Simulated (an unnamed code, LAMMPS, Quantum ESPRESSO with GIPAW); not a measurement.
# NMR parameters of a model of silicon aluminium oxynitride glass, Si9Al2MgO10N8, part 3 of 3

LAMMPS, the unnamed code and Quantum ESPRESSO with GIPAW; PBE.

So far. Step 3 (Field gradients): The largest coupling is 16.6 MHz, on Al10 (Al[4]).

## 5. Shieldings

Level of this step: DFT, PBE, plane-wave PAW (pslibrary 1.0.0 recipes), scalar-relativistic, GIPAW shieldings (Quantum ESPRESSO with GIPAW).

A weak, long-wave magnetic field induces currents, and the field that they make at each nucleus is its shielding.

File nmr.in:

```
&inputgipaw
  job = 'nmr'
  prefix = 'x'
  tmp_dir = './tmp/'
  restart_mode = 'from_scratch'
  verbosity = 'low'
  q_gipaw = 0.01
  spline_ps = .true.
  conv_threshold = 1.0d-12
  use_nmr_macroscopic_shape = .false.
  pawproj(1) = .true.
  pawproj(2) = .true.
  pawproj(3) = .true.
  pawproj(4) = .true.
  pawproj(5) = .true.
/
```

Run with:

```
$ mpirun -np 4 gipaw.x -in nmr.in > nmr.out
```

Log:

```text
[banner, memory and clock lines left out]
[a note of our patched build left out]

     Parallelizing q-star over 1 images

     IMPORTANT: XC functional enforced from input :
     Exchange-correlation= PBE
                           (   1   4   3   4   0   0   0)
     Any further DFT definition will be discarded
     Please, verify this is what you really want

     Check: negative core charge=   -0.000004
[...]
alpha_pv=    148.4063 eV

     spline_ps is .false., expect some extrapolation errors

     q-space interpolation up to    72.00 Rydberg

     GIPAW job: nmr
     NMR macroscopic correction: no
[...]
Computing the magnetic susceptibility     isolve=0    ethr=  0.1000E-11
     Starting from scratch
     k-point #    1 of     4      pool #  1
[...]
End of magnetic susceptibility calculation

     f-sum rule (1st term):
          -142.8099         -0.0017         -0.0032
            -0.0021       -142.7915         -0.0066
            -0.0043         -0.0055       -142.8436

     f-sum rule (2nd term):
            -2.8292          0.0084          0.0027
             0.0081         -2.8685          0.0066
             0.0039          0.0058         -2.8268

     f-sum rule (should be  -145.6895):
          -145.6391          0.0066         -0.0005
             0.0059       -145.6600          0.0000
            -0.0004          0.0003       -145.6704

[... susceptibilities left out ...]
     Contributions to the NMR chemical shifts: -------------------------------

     Macroscopic shape contribution in ppm:                    0.00
             0.0000          0.0000          0.0000
             0.0000          0.0000          0.0000
             0.0000          0.0000          0.0000

     Core contribution in ppm:

     Atom  1  Si  pos: (  0.315981  0.590003  0.776058)  core sigma:         837.79
     Atom  2  Si  pos: (  0.752063  0.074529  0.021839)  core sigma:         837.79
     Atom  3  Si  pos: (  0.238457  0.330116  0.100588)  core sigma:         837.79
     Atom  4  Si  pos: (  1.016284  0.726736  0.096804)  core sigma:         837.79
     Atom  5  Si  pos: (  0.374034  0.023958  0.764055)  core sigma:         837.79
[...]
Atom  9  Si  pos: (  0.687812  0.896077  0.417763)  core sigma:         837.79
     Atom 10  Al  pos: (  0.309212  0.858082  0.418872)  core sigma:         766.76
     Atom 11  Al  pos: (  0.900263  0.230812  0.386998)  core sigma:         766.76
     Atom 12  Mg  pos: (  0.769411  0.512803  0.744351)  core sigma:         412.82
     Atom 13  O   pos: (  0.579262  0.961717  0.897171)  core sigma:         271.07
     Atom 14  O   pos: (  0.122377  0.758811  0.298646)  core sigma:         271.07
     Atom 15  O   pos: (  0.520882  0.593920  0.890114)  core sigma:         271.07
     Atom 16  O   pos: (  0.093031  0.267271  0.261128)  core sigma:         271.07
     Atom 17  O   pos: (  0.713997  0.375674  0.495806)  core sigma:         271.07
[...]
Atom 22  O   pos: (  0.015339  0.085589  0.585561)  core sigma:         271.07
     Atom 23  N   pos: (  0.520827  0.755096  0.314181)  core sigma:         235.78
     Atom 24  N   pos: (  0.823774  0.785270  0.583445)  core sigma:         235.78
     Atom 25  N   pos: (  0.145890  0.530177  0.940526)  core sigma:         235.78
     Atom 26  N   pos: (  0.260794  0.814850  0.689257)  core sigma:         235.78
     Atom 27  N   pos: (  0.959466  0.917189  0.921713)  core sigma:         235.78
     Atom 28  N   pos: (  0.749050  0.060392  0.265126)  core sigma:         235.78
     Atom 29  N   pos: (  0.447064  0.073782  0.526547)  core sigma:         235.78
     Atom 30  N   pos: (  0.450869  0.380163  0.222341)  core sigma:         235.78

     Bare contribution in ppm:

     Atom  1  Si  pos: (  0.315981  0.590003  0.776058)  bare sigma:         -29.80
[...]
Atom  6  Si  pos: (  0.489094  0.313213  0.456097)  Total sigma:         391.46
[...]
Si      6    anisotropy:     48.02    eta:    0.6275
[...]
Atom  7  Si  pos: (  1.000043  0.914860  0.682981)  Total sigma:         366.61
[...]
Si      7    anisotropy:     95.50    eta:    0.3906
[...]
Atom  8  Si  pos: (  0.583554  0.582495  0.160036)  Total sigma:         395.21
[...]
Si      8    anisotropy:     71.16    eta:    0.4598
[...]
Atom  9  Si  pos: (  0.687812  0.896077  0.417763)  Total sigma:         364.33
[...]
Si      9    anisotropy:    109.09    eta:    0.8004
[...]
Atom 10  Al  pos: (  0.309212  0.858082  0.418872)  Total sigma:         494.23
[...]
Al     10    anisotropy:     62.12    eta:    0.4564
[...]
Atom 11  Al  pos: (  0.900263  0.230812  0.386998)  Total sigma:         485.40
[...]
Al     11    anisotropy:     23.79    eta:    0.8477
[...]
Atom 12  Mg  pos: (  0.769411  0.512803  0.744351)  Total sigma:         559.54
[...]
Mg     12    anisotropy:     47.78    eta:    0.1473
[...]
Atom 13  O   pos: (  0.579262  0.961717  0.897171)  Total sigma:         147.05
[...]
O      13    anisotropy:    -27.96    eta:    0.6236
[...]
Atom 14  O   pos: (  0.122377  0.758811  0.298646)  Total sigma:         168.34
[...]
O      14    anisotropy:     41.64    eta:    0.5424
[...]
Atom 15  O   pos: (  0.520882  0.593920  0.890114)  Total sigma:         148.32
[...]
O      15    anisotropy:     40.18    eta:    0.0778
[...]
Atom 16  O   pos: (  0.093031  0.267271  0.261128)  Total sigma:         192.80
[...]
O      16    anisotropy:     49.89    eta:    0.2776
[...]
Atom 17  O   pos: (  0.713997  0.375674  0.495806)  Total sigma:         164.98
[...]
O      17    anisotropy:    -20.64    eta:    0.8028
[...]
Atom 18  O   pos: (  0.818163  0.603352  0.139481)  Total sigma:         152.94
[...]
O      18    anisotropy:     38.31    eta:    0.4506
[...]
Atom 19  O   pos: (  0.764434  0.275583  0.890958)  Total sigma:         156.46
[...]
O      19    anisotropy:    -38.16    eta:    0.7396
[...]
Atom 20  O   pos: (  0.354602  0.445144  0.599799)  Total sigma:         172.46
[...]
O      20    anisotropy:     52.78    eta:    0.3891
[...]
Atom 21  O   pos: (  0.256780  0.176505  0.890746)  Total sigma:         158.39
[...]
O      21    anisotropy:     48.97    eta:    0.2169
[...]
Atom 22  O   pos: (  0.015339  0.085589  0.585561)  Total sigma:         138.30
[...]
O      22    anisotropy:    -42.66    eta:    0.8044
[...]
Atom 23  N   pos: (  0.520827  0.755096  0.314181)  Total sigma:         131.78
[...]
N      23    anisotropy:    -39.87    eta:    0.5020
[...]
Atom 24  N   pos: (  0.823774  0.785270  0.583445)  Total sigma:         109.67
[...]
N      24    anisotropy:     34.03    eta:    0.6507
[...]
Atom 25  N   pos: (  0.145890  0.530177  0.940526)  Total sigma:         137.87
[...]
N      25    anisotropy:     17.09    eta:    0.9139
[...]
Atom 26  N   pos: (  0.260794  0.814850  0.689257)  Total sigma:         126.45
[...]
N      26    anisotropy:     16.93    eta:    0.2163
[...]
Atom 27  N   pos: (  0.959466  0.917189  0.921713)  Total sigma:         125.36
[...]
N      27    anisotropy:     35.70    eta:    0.1716
[...]
Atom 28  N   pos: (  0.749050  0.060392  0.265126)  Total sigma:         133.93
[...]
N      28    anisotropy:    -34.21    eta:    0.6161
[...]
Atom 29  N   pos: (  0.447064  0.073782  0.526547)  Total sigma:         100.02
[...]
N      29    anisotropy:    -15.37    eta:    0.3764
[...]
Atom 30  N   pos: (  0.450869  0.380163  0.222341)  Total sigma:         124.38
[...]
N      30    anisotropy:     17.17    eta:    0.5823
[...]
```

This build of gipaw.x prints that it isn't audited and that its numbers are no references by themselves.

The f-sum rule, a check on cutoff and mesh, is missed by at most 0.050 electrons on its diagonal, or 0.002 an atom.

## 6. NMR parameters atom by atom

A spectrum shows classes of sites and no single atoms, so each atom is labelled by its neighbours.

Shifts follow from reference lines fitted to measured solids with this functional and these files. 17O: δ = (263.5 − σ) / 1.182, zero at liquid water, fitted to 7 measured sites in Al2O3, Li2SO4·H2O, MgO, Na2Si2O5 and SiO2, with a scatter of 5.0 ppm (standard error over the points kept). Those crystals were relaxed in atoms and cell by the unnamed code on the PAW set used for this model (soft_1). The σ that goes into the line is σ_iso plus the shape term of a spherical sample, 8.8 ppm here. No line is used for 25Mg: fewer than four measured compounds were at hand.

The shieldings hold no macroscopic shape term. Neighbours count within bond cut-offs, each next neighbour once, also across a shared edge; Qn counts bridges to any network cation, and angles are those at anions between two network cations; modifiers count anions within a fixed reach (Li 2.6, Na and Ca 3.0, Sr 3.2, Ba 3.4, K 3.45 Å to O), and bonds to H stay out of an anion's mean; (×n) marks like atoms. Qn is a tetrahedron with n bridging anions; a number in brackets is a coordination number. C_Q is for 27Al, 17O, 14N and 25Mg.

| atom | surroundings | further | mean bond (Å) | bridge angle (°) | σ_iso (ppm) | span (ppm) | δ_iso (ppm) | C_Q (MHz) | η_Q |
| --- | --- | --- | --- | --- | --- | --- | --- | --- | --- |
| Si1 | SiN2O2 | next 1 Al, 6 Si (an anion bridges three) | 1.690 | 143 | 395.2 | 50.0 | - | - | - |
| Si2 | SiN2O2 | next 1 Al, 4 Si (an anion bridges three) | 1.688 | 136 | 404.3 | 108.9 | - | - | - |
| Si3 | SiN2O2 | next 1 Al, 5 Si (an anion bridges three) | 1.694 | 161 | 405.6 | 46.5 | - | - | - |
| Si4 | SiN2O2 | next 1 Al, 5 Si (an anion bridges three) | 1.693 | 153 | 404.8 | 62.3 | - | - | - |
| Si5 | SiN2O2 | next 1 Al, 5 Si (an anion bridges three) (a shared edge) | 1.718 | 146 | 402.4 | 47.6 | - | - | - |
| Si6 | SiN2O2 | next 2 Al, 4 Si (an anion bridges three) | 1.718 | 136 | 391.5 | 58.1 | - | - | - |
| Si7 | SiN3O | next 2 Al, 5 Si (an anion bridges three) | 1.734 | 124 | 366.6 | 107.9 | - | - | - |
| Si8 | SiN2O2 | next 1 Al, 5 Si (an anion bridges three) | 1.707 | 142 | 395.2 | 82.1 | - | - | - |
| Si9 | SiN3 | next 2 Al, 3 Si (an anion bridges three) | 1.704 | 117 | 364.3 | 138.2 | - | - | - |
| Al10 | Al[4] | N3O; next 7 Si (an anion bridges three) (a shared edge) | 1.889 | 152 | 494.2 | 71.6 | - | 16.59 | 0.28 |
| Al11 | Al[4] | NO3; next 5 Si (an anion bridges three) | 1.786 | 139 | 485.4 | 30.5 | - | 7.44 | 0.81 |
| Mg12 | Mg[4] | NO3 | 2.098 | - | 559.5 | 50.1 | - | -15.51 | 0.85 |
| O13 | bridging Si-O-Si | - | 1.644 | 136 | 147.0 | 33.8 | 91.1 | -6.11 | 0.36 |
| O14 | bridging Al-O-Si | - | 1.662 | 152 | 168.3 | 49.2 | 73.1 | -5.29 | 0.24 |
| O15 | bridging Si-O-Si | near 1 Mg | 1.678 | 131 | 148.3 | 41.2 | 90.0 | -5.18 | 0.85 |
| O16 | bridging Al-O-Si | - | 1.662 | 168 | 192.8 | 54.5 | 52.4 | -4.92 | 0.29 |
| O17 | bridging Al-O-Si | near 1 Mg | 1.753 | 118 | 165.0 | 26.2 | 75.9 | -4.44 | 0.67 |
| O18 | bridging Si-O-Si | - | 1.673 | 153 | 152.9 | 44.1 | 86.1 | -6.88 | 0.10 |
| O19 | non-bridging Si-O | near 1 Mg | 1.591 | - | 156.5 | 47.6 | 83.1 | -4.14 | 0.09 |
| O20 | bridging Si-O-Si | - | 1.654 | 155 | 172.5 | 59.6 | 69.6 | -6.76 | 0.16 |
| O21 | bridging Si-O-Si | - | 1.637 | 155 | 158.4 | 52.5 | 81.5 | -6.92 | 0.30 |
| O22 | bridging Al-O-Si | - | 1.690 | 132 | 138.3 | 54.1 | 98.5 | -3.69 | 0.25 |
| N23 | N on 3 (AlSiSi) | - | 1.740 | - | 131.8 | 46.5 | - | 1.59 | 0.97 |
| N24 | bridging Si-N-Si | near 1 Mg | 1.701 | 117 | 109.7 | 41.4 | - | -2.08 | 0.86 |
| N25 | N on 3 (SiSiSi) | - | 1.760 | - | 137.9 | 22.3 | - | -2.04 | 0.30 |
| N26 | N on 4 (AlSiSiSi) | - | 1.864 | - | 126.5 | 18.1 | - | -1.36 | 0.59 |
| N27 | N on 3 (SiSiSi) | - | 1.726 | - | 125.4 | 37.7 | - | -2.43 | 0.32 |
| N28 | N on 3 (AlSiSi) | - | 1.749 | - | 133.9 | 41.2 | - | 1.99 | 0.95 |
| N29 | N on 3 (AlSiSi) | - | 1.877 | - | 100.0 | 17.3 | - | -1.16 | 0.33 |
| N30 | N on 3 (SiSiSi) | - | 1.756 | - | 124.4 | 20.5 | - | -2.89 | 0.05 |

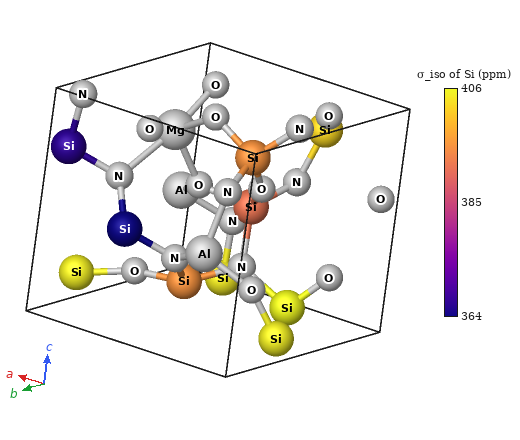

The Si atoms coloured by σ_iso. Bonds to atoms that aren't drawn are left out. Some periodic images of atoms are drawn too.

Gathered by surroundings (P_Q = |C_Q| (1 + η²/3)^½):

| nucleus | surroundings | atoms | scale | mean (ppm) | range (ppm) | mean P_Q (MHz) |
| --- | --- | --- | --- | --- | --- | --- |
| 29Si | SiN3 | 1 | σ_iso | 364.3 | - | - |
| 29Si | SiN3O | 1 | σ_iso | 366.6 | - | - |
| 29Si | SiN2O2 | 7 | σ_iso | 399.9 | 391.5 to 405.6 | - |
| 27Al | Al[4] | 2 | σ_iso | 489.8 | 485.4 to 494.2 | 12.51 |
| 17O | bridging Si-O-Si | 5 | δ_iso | 83.6 | 69.6 to 91.1 | 6.54 |
| 17O | non-bridging Si-O | 1 | δ_iso | 83.1 | - | 4.15 |
| 17O | bridging Al-O-Si | 4 | δ_iso | 75.0 | 52.4 to 98.5 | 4.70 |
| 15N | bridging Si-N-Si | 1 | σ_iso | 109.7 | - | - |
| 15N | N on 3 (AlSiSi) | 3 | σ_iso | 121.9 | 100.0 to 133.9 | - |
| 15N | N on 4 (AlSiSiSi) | 1 | σ_iso | 126.5 | - | - |
| 15N | N on 3 (SiSiSi) | 3 | σ_iso | 129.2 | 124.4 to 137.9 | - |
| 25Mg | Mg[4] | 1 | σ_iso | 559.5 | - | 17.26 |

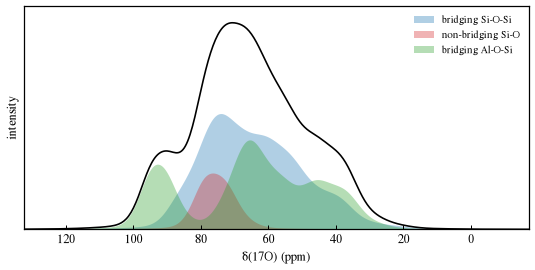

Simulated spectrum: 17O fast MAS, 20 T (115.5 MHz), central transition to second order, lines broadened by 8 ppm; rigid lattice, with dipolar and J couplings and satellite transitions left out. Well-separated maxima, weaker and overlapping ones left out (ppm: height): 70.7: 1.00.

## 7. What the settings change

One setting is changed on the same model to see how far the values hang on it.

Mean and r.m.s. change of σ_iso (ppm) by element against the run above.

| run | Si mean | Si r.m.s. | Al mean | Al r.m.s. | O mean | O r.m.s. | N mean | N r.m.s. | Mg mean | Mg r.m.s. |
| --- | --- | --- | --- | --- | --- | --- | --- | --- | --- | --- |
| one k-point, (¼, ¼, ¼) | +4.2 | 6.1 | -1.6 | 1.8 | +4.6 | 10.5 | -6.3 | 11.5 | +0.7 | 0.7 |

## 8. Results

```
non-bridging anions per network cation : 0.09
29Si, SiN3                             : 1 atom, mean σ_iso 364.3 ppm
29Si, SiN3O                            : 1 atom, mean σ_iso 366.6 ppm
29Si, SiN2O2                           : 7 atoms, mean σ_iso 399.9 ppm
27Al, Al with 4 neighbours             : 2 atoms, mean σ_iso 489.8 ppm, mean P_Q 12.51 MHz
17O, bridging Si-O-Si                  : 5 atoms, mean δ_iso 83.6 ppm, mean P_Q 6.54 MHz
17O, non-bridging Si-O                 : 1 atom, mean δ_iso 83.1 ppm, mean P_Q 4.15 MHz
17O, bridging Al-O-Si                  : 4 atoms, mean δ_iso 75.0 ppm, mean P_Q 4.70 MHz
15N, bridging Si-N-Si                  : 1 atom, mean σ_iso 109.7 ppm
15N, N on 3 (AlSiSi)                   : 3 atoms, mean σ_iso 121.9 ppm
15N, N on 4 (AlSiSiSi)                 : 1 atom, mean σ_iso 126.5 ppm
15N, N on 3 (SiSiSi)                   : 3 atoms, mean σ_iso 129.2 ppm
25Mg, Mg with 4 neighbours             : 1 atom, mean σ_iso 559.5 ppm, mean P_Q 17.26 MHz
```

The 30 atoms fall into 12 classes of surroundings; 29Si covers σ_iso 364.3 to 405.6 ppm over SiN3, SiN3O and SiN2O2. Non-bridging oxygens have smaller couplings than bridging ones (mean P_Q 4.1 against 5.7 MHz), as their bonds to the modifiers are more ionic. Al-O-Si bridges have a mean P_Q of 4.7 MHz and Si-O-Si bridges 6.5 MHz, the drop that parts them in ¹⁷O MQMAS. The cell grew by 0.2 % in volume. With one k-point, (¼, ¼, ¼) the shieldings of N move most, by 11.5 ppm r.m.s. The shares of structural units belong to this one small cell, cooled at 20 K/ps, and are not those of a real glass; strain and the lack of motion tend to raise C_Q of tetrahedral and modifier sites. In tests on four oxide crystals this set-up gave field gradients 4 to 9 % above those of a second PAW code at oxygen, and 6 % below at Al in corundum. The k mesh (2×2×2, shifted) is coarse and was not converged for this cell.

[Banner, clock, file and message-heading lines were taken out of the pw.x and gipaw.x logs.]

[Logs are printed without paths, hosts, clocks, repeated set-up lines and the standing remarks that a program may print on its own settings, such as how far it seeks lower states.]

[Hosts, paths, dates, database ids (printed as entryN), source tags and the programs' standing remarks are cut or masked in the printed files.]

[Where a shifted k mesh is named, it is that of the shielding runs; field gradients and relaxations by the unnamed code can have run on the unshifted mesh.]

[This study's Quantum ESPRESSO runs used a patched development version (8.0dev).]
